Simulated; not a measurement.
## Run report: RaSi₂, geometry relaxation

System: RaSi₂ (P-3m1, 3 atoms in the cell).
Method: DFT PBE, scalar-relativistic, plane waves, PAW, no spin polarisation.

The structure was built on a prototype by a generator; it need not be a known phase. It belongs to a series of runs on one base structure; here: volume 32.785 Å³/atom.

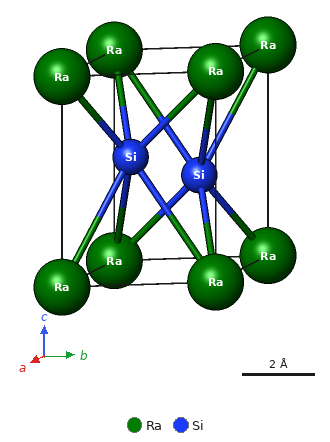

The structure as given in the input (ball-and-stick view of the cell of the calculation, seen slightly off an axis). Near neighbours in the crystal (not all of them lie inside the picture): Ra has 12 Si at 3.61 to 4.23 Å; Si has 6 Ra at 3.61 to 4.23 Å.

### Input
```yaml
crystal:
  lattice:
    - [4.360043151, -1.0e-10, 0.0]
    - [-2.1800215754, 3.7759081304, 0.0]
    - [0.0, 0.0, 5.9742060055]
  atoms:
    - { symbol: Ra, position: [0.0, 0.0, 0.0] }
    - { symbol: Si, position: [0.3333333333, 0.6666666667, 0.4319883513] }
    - { symbol: Si, position: [0.6666666667, 0.3333333333, 0.5680116487] }
basis:
  ecutwfc: 600
  ecutrho_ratio: 5
kpoints:
  mp_grid: { grid: [6, 6, 4] }
hamiltonian:
  xc: pbe
scf:
  occupations: { method: gaussian, width: 0.05 }
output:
  forces: true
  stress: true
  eigenvalues: true
relax:
  f_tol: 0.04
  max_steps: 40
  cell: { stress_tol: 0.4, fix: [volume] }
```

Machine: 2 threads of Arm Neoverse V1, 24 GiB of memory available, shared host.

Command:
```bash
dft run input.yaml --threads 2 --pin off --max-ram 3072MiB --backend cpu --events-out ev --progress --plain --runs-dir out
```

### Log
```
Engine: dft, aarch64-unknown-linux-gnu
Pseudopotentials: kind: paw
Pseudopotential: Ra, paw, valence charge 20, recommended cutoff 540 eV (normal), Ra.paw
Pseudopotential: Si, paw, valence charge 4, recommended cutoff 420 eV (normal), Si.paw
Functional definition: PBE
  parameter kappa = 0.804
  parameter beta = 0.06672455060314922
  exchange = pbe_x(kappa = kappa, mu = beta*pi^2/3)
  correlation = pbe_c(beta = beta)
Crystal: 3 atoms, lattice volume = 98.354 Å³
Basis set: ecut = 600 eV, 3269 PW (Γ), exchange–correlation on 80×80×108 points (8 copies of the dense FFT grid, shifted against one another)
Bands: 18, of which v1, the nominal top of the filled ones, is band 14 counted from 1 (13 counted from 0)
Symmetry: 12 space group operations
Space group: P-3m1 (ITA 164), of the structure as read, at distance tolerance 4.6e-5 Å
k-points: 24 of 144
Non-local potential: Ra, projectors of the file, l = 0: 3, l = 1: 3, l = 2: 3, l = 3: 3
Non-local potential: Si, projectors of the file, l = 0: 2, l = 1: 2, l = 2: 2
PAW form: soft (Blöchl's): semilocal exchange-correlation on the pseudo side does not see the compensation charge
PAW one-centre angular grid: Ra, 590 points (default); XC on 64 Gauss nodes
PAW one-centre angular grid: Si, 110 points (default); XC on 64 Gauss nodes
Initial density: superposition of atomic densities (chi_scale 0.1, normalization cell, long waves kept (reshape's long-wave potential 0.01 eV rms))
Initial wavefunctions: pseudopotential atomic-orbital guess
Functional: x = pbe(κ = 0.804, μ = 0.2195149727645171), c = pbe(β = 0.06672455060314922)
SCF iter   1: F=—  HF=-16630.442608 eV  |F-HF|=—  |Δ(HF+E_count)|=         —  Δρ=2.29e-2  dr2=1.21e0  ethr=3.10e-3  ⟨swp⟩=7.4  Hψ=2599  notcnv=0
preconditioner: auto → Resta (q_TF=auto, 2.213 Å⁻¹)  ε∞=3.8  [insulator: Δε(μ)=0.403 eV  Ē_g=9.017 eV  σ=0.050 eV  W_gap=0.66  n_scr=22 (ndim 8)  ℏωp=15.0 eV  f_vac=0.000  D(μ)=1.29/eV (n_scr^D=2)  ε∞_Penn≈3.8]
SCF iter   2: F=—  HF=-16630.190027 eV  |F-HF|=—  |Δ(HF+E_count)|=   2.53e-1  Δρ=1.29e-2  dr2=2.74e-1  ethr=3.10e-3  ⟨swp⟩=3.0  Hψ=786  notcnv=0
preconditioner: auto → Kerker (q_TF=auto, 2.213 Å⁻¹)  [metal: Δε(μ)=0.024 eV  Ē_g=8.981 eV  σ=0.050 eV  W_gap=0.26  n_scr=22 (ndim 8)  ℏωp=15.0 eV  f_vac=0.000  D(μ)=1.62/eV (n_scr^D=8)]
SCF iter   3: F=—  HF=-16630.144509 eV  |F-HF|=—  |Δ(HF+E_count)|=   4.55e-2  Δρ=3.42e-3  dr2=2.96e-2  ethr=9.80e-4  ⟨swp⟩=3.2  Hψ=768  notcnv=0
SCF iter   4: F=—  HF=-16630.143391 eV  |F-HF|=—  |Δ(HF+E_count)|=   1.12e-3  Δρ=1.12e-3  dr2=2.07e-3  ethr=1.06e-4  ⟨swp⟩=2.6  Hψ=711  notcnv=0
SCF iter   5: F=—  HF=-16630.144017 eV  |F-HF|=—  |Δ(HF+E_count)|=   6.26e-4  Δρ=2.47e-4  dr2=7.08e-5  ethr=7.39e-6  ⟨swp⟩=2.0  Hψ=569  notcnv=0
SCF iter   6: F=—  HF=-16630.144173 eV  |F-HF|=—  |Δ(HF+E_count)|=   1.56e-4  Δρ=3.98e-5  dr2=1.93e-6  ethr=2.53e-7  ⟨swp⟩=2.0  Hψ=623  notcnv=0
SCF iter   7: F=—  HF=-16630.144174 eV  |F-HF|=—  |Δ(HF+E_count)|=   9.96e-7  Δρ=1.07e-5  dr2=1.45e-7  ethr=6.89e-9  ⟨swp⟩=2.0  Hψ=650  notcnv=0
SCF iter   8: F=-16630.144174 eV  HF=-16630.144174 eV  |F-HF|=4.57e-9  |Δ(HF+E_count)|=   1.21e-7  Δρ=3.04e-6  dr2=1.38e-8  ethr=3.57e-10  ⟨swp⟩=6.9  Hψ=2250  notcnv=0
SCF 1 converged in 8 iterations: F = -16630.144174 eV  dr2 = 1.38e-8
  greatest PAW one-centre occupation: 0.994 electrons in one spin orbital (limit 2), on the Ra atom at site 0 (counted from 0), in its partial waves of l = 2
relax step   1: F+E_penalty+E_count = -16630.14417416 eV  Δ(F+E_penalty+E_count) = +0.000e0 eV  max|allowed force component| = 2.727e-2 eV/Å  Δτ_max = 0.0000 Å  P = -5.766 GPa  Ω = 98.354 Å³  fix = [volume]  reactions: volume -5.766 GPa  (8 SCF iters, dr2 threshold 1.00e-7 eV, accepted)
Initial density: handed on by an earlier stage of this run
Initial wavefunctions: pseudopotential atomic-orbital guess (no wavefunctions were taken with the density)
iter 1 solved again at ethr=1.45e-7 eV; its pass at ethr=3.10e-3 eV (dr2=4.06e-5 eV) is discarded
SCF iter   1: F=—  HF=-16630.144110 eV  |F-HF|=—  |Δ(HF+E_count)|=         —  Δρ=2.99e-6  dr2=1.36e-8  ethr=1.45e-7  ⟨swp⟩=3.8  Hψ=3861  notcnv=0
eigensolver tolerance schedule: the retry pair's looser diagonalisation over-reported the residual by 2980.11 of it (diagonalisation noise at 0.16 of the residual, at the tolerance the schedule requests for it); recorded, not acted on — ethr = c·dr2/N_el stays at c = 1.0e-1
preconditioner: auto → Resta (q_TF=auto, 2.213 Å⁻¹)  ε∞=3.8  [insulator: Δε(μ)=0.156 eV  Ē_g=8.947 eV  σ=0.050 eV  W_gap=0.57  n_scr=22 (ndim 8)  ℏωp=15.0 eV  f_vac=0.000  D(μ)=1.65/eV (n_scr^D=8)  ε∞_Penn≈3.8]
SCF iter   2: F=—  HF=-16630.144174 eV  |F-HF|=—  |Δ(HF+E_count)|=   6.43e-5  Δρ=1.90e-6  dr2=6.00e-9  ethr=4.87e-11  ⟨swp⟩=3.2  Hψ=1067  notcnv=0
SCF iter   3: F=-16630.144174 eV  HF=-16630.144174 eV  |F-HF|=4.73e-11  |Δ(HF+E_count)|=   3.71e-9  Δρ=4.44e-7  dr2=1.66e-10  ethr=6.86e-12  ⟨swp⟩=4.9  Hψ=2139  notcnv=0
SCF 2 converged in 3 iterations: F = -16630.144174 eV  dr2 = 1.66e-10
relax step   2: F+E_penalty+E_count = -16630.14417416 eV  Δ(F+E_penalty+E_count) = -2.703e-9 eV  max|allowed force component| = 2.727e-2 eV/Å  Δτ_max = 0.0000 Å  P = -5.766 GPa  Ω = 98.354 Å³  fix = [volume]  reactions: volume -5.766 GPa  stress off target by 9.66e-3 GPa on what of the cell is left free  SCF on the basis re-selected at this cell (its energy is not comparable with the rows above)  (3 SCF iters)
```

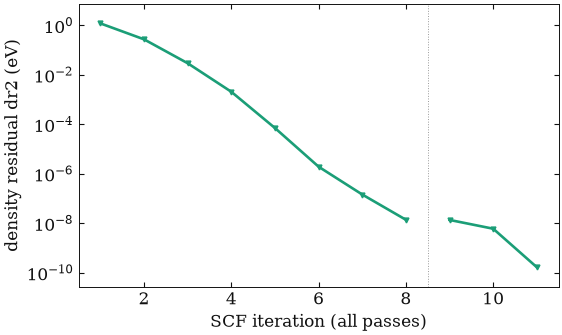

Convergence of the self-consistent field: density residual dr2 against the SCF iteration. The dotted lines part the SCF passes of the relaxation: geometry steps, rejected trials and re-solves on a re-selected basis. The passes take 8 and 3 iterations.

```
basis re-selected at this cell: Δ(F+E_penalty+E_count) = -2.703e-9 eV, ΔP = +0.000 GPa vs the last step (what re-selecting the basis moved, of the pressure what is left beyond the Pulay correction that the steps carried, after the strain that the cell walked since its last selection, with what the two solves' SCF thresholds leave and, on support functions, any second-order correction that the steps lacked; it is no measure of the basis error at this ecutwfc). This SCF's stress stands 9.66e-3 GPa from its target on what of the cell is left free (relax.cell.stress_tol is 4.00e-1 GPa) and its largest allowed force component is 2.73e-2 eV/Å (relax.f_tol is 4.00e-2 eV/Å): within both
SCF converged after 3 iterations
Free energy (F): -16630.144174 eV
Harris-Foulkes:  -16630.144174 eV  (|F-HF|=4.73e-11)
Internal energy: -16630.142106 eV  (E = F + TS)
E sigma→0 (E₀):  -16630.143140 eV
Entropy (-TS):   -0.002068 eV (-0.689 meV/atom)
Fermi energy:    7.840482 eV
--- Per-component energies (eV) ---
  E_band       = -595.637917
  E_kinetic    = 397.689875
  E_local      = -3456.046276  (includes V_loc(G=0)·N_el)
  E_nonlocal   = 535.460216
  E_hartree    = 1318.643369
  E_xc         = -705.648473
  E_vxc        = -284.127860  (∫ρ·V_xc dr)
  E_paw        = -12452.794097  (= ΣΔE_a)
  E_vpaw       = -425.900710  (= ΣTr[D̂ρ^β])
  E_aug_tail   = 0.000231  (compensation charges beyond the density's cutoff)
  E_ewald      = -2267.446951
  E_smearing   = -0.002068  (= −TS)
  E_closure    = 0.000000  (closes the sum)
  Σ components = -16630.144174   (vs F -16630.144174, Δ=0.00e0)
--- Forces (eV/Å), atoms counted from 1 ---
  atom   1  Ra     0.00000000    -0.00000000     0.00000000
  atom   2  Si    -0.00000000     0.00000000     0.02727462
  atom   3  Si     0.00000000    -0.00000000    -0.02727462
  max |Σ_I F_I| component: 4.63e-18 eV/Å
--- Stress (GPa, compression-positive) ---
       -5.761148       0.000000      -0.000000
       -0.000000      -5.761148      -0.000000
       -0.000000      -0.000000      -5.775643
  P = ⅓ Tr σ = -5.7660 GPa (-57.660 kbar)
--- Band table (eV; the first three rows and the last of 24) ---
  k-point 0: bands = ["-56.4482", "-56.4482", "-56.4430", "-56.4400", "-56.4400", "-22.4239", "-4.3093", "-3.8666", "-3.8666", "-1.9292", "4.5346", "6.3618", "6.5391", "6.5391", "7.6148", "9.8293", "9.8293", "10.8463"]
  k-point 1: bands = ["-56.4482", "-56.4482", "-56.4430", "-56.4400", "-56.4400", "-22.4238", "-4.4299", "-3.8653", "-3.8653", "-1.6308", "3.7955", "6.5961", "6.5961", "6.8725", "7.9904", "9.4096", "9.4096", "10.2884"]
  k-point 2: bands = ["-56.4482", "-56.4482", "-56.4430", "-56.4400", "-56.4400", "-22.4236", "-4.5337", "-3.8639", "-3.8639", "-1.3207", "3.2243", "6.6588", "6.6588", "7.1057", "8.9220", "9.1064", "9.1064", "9.2637"]
  k-point 23: bands = ["-56.4481", "-56.4481", "-56.4429", "-56.4400", "-56.4400", "-22.3828", "-4.4066", "-4.4066", "-4.1508", "0.4599", "0.4599", "4.5782", "6.6331", "6.6331", "9.2195", "10.4649", "10.4649", "11.2593"]
--- Relaxed structure (1 steps of the walk, 1 accepted, 1 SCFs on fresh bases) ---
  F+E_penalty+E_count = -16630.14417416 eV   max|allowed force component| = 2.727e-2 eV/Å   (the final SCF, on the basis selected at the relaxed cell)
  cell:  # Å, volume = 98.3541 Å³
    - [4.360043150992869, -1.0773482033091175e-10, 0.0]
    - [-2.180021575403133, 3.775908130410043, 0.0]
    - [0.0, 0.0, 5.9742060055]
  atoms:
    - { symbol: Ra, position: [0.0, 0.0, 0.0] }
    - { symbol: Si, position: [0.33333333333333326, 0.6666666666666665, 0.43198835129999996] }
    - { symbol: Si, position: [0.6666666666666665, 0.3333333333333333, 0.5680116487] }
```

### Trajectory as extended XYZ (Å, eV, eV/Å), 2 frames, from step=1 to step=2
```
3
Lattice="4.3600 0.0000 0.0000 -2.1800 3.7759 0.0000 0.0000 0.0000 5.9742" Properties=species:S:1:pos:R:3:forces:R:3 step=1 energy=-16630.14417 pressure_GPa=-5.77
Ra    0.0000    0.0000    0.0000    0.0000   0.0000   0.0000
Si    0.0000    2.5173    2.5808    0.0000   0.0000   0.0273
Si    2.1800    1.2586    3.3934    0.0000   0.0000  -0.0273
3
Lattice="4.3600 0.0000 0.0000 -2.1800 3.7759 0.0000 0.0000 0.0000 5.9742" Properties=species:S:1:pos:R:3:forces:R:3 step=2 energy=-16630.14417 pressure_GPa=-5.77
Ra    0.0000    0.0000    0.0000    0.0000   0.0000   0.0000
Si    0.0000    2.5173    2.5808    0.0000   0.0000   0.0273
Si    2.1800    1.2586    3.3934    0.0000   0.0000  -0.0273
```

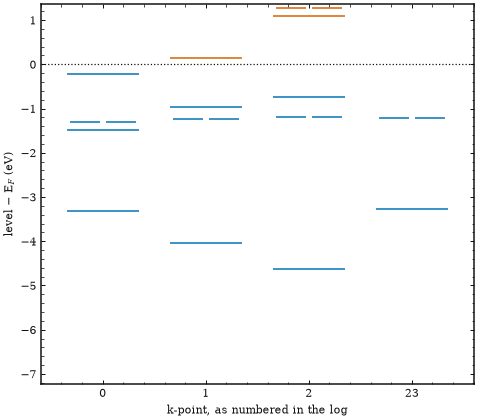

Kohn–Sham levels near the Fermi level (dotted) at the few k-points that the log prints; levels within 0.02 eV of each other stand side by side. The system is metallic on the full mesh.

### Key numbers

```json
{"quantity": "outcome", "value": "converged"}
{"quantity": "space group (tolerance 0.01 Å)", "value": "P-3m1 (164)"}
{"quantity": "electrons treated", "value": "28"}
{"quantity": "free energy", "value": "−16630.1442 eV"}
{"quantity": "Fermi energy", "value": "7.840 eV"}
{"quantity": "gap on the k-point mesh", "value": "none (metallic)"}
{"quantity": "pressure", "value": "−5.77 GPa"}
{"quantity": "final volume", "value": "98.35 Å³"}
{"quantity": "largest force (length of the vector) at the end", "value": "0.027 eV/Å"}
{"quantity": "final cell", "value": "a = 4.360 Å, b = 4.360 Å, c = 5.974 Å, α = 90.00°, β = 90.00°, γ = 120.00°"}
{"quantity": "wall time", "value": "5 s (CPU time 9.7 s)"}
{"quantity": "peak memory", "value": "0.57 GiB"}
```

Spin–orbit coupling is left out, which matters for Ra. The cell is under a tension of 5.8 GPa at this level, so it is not at its equilibrium volume.
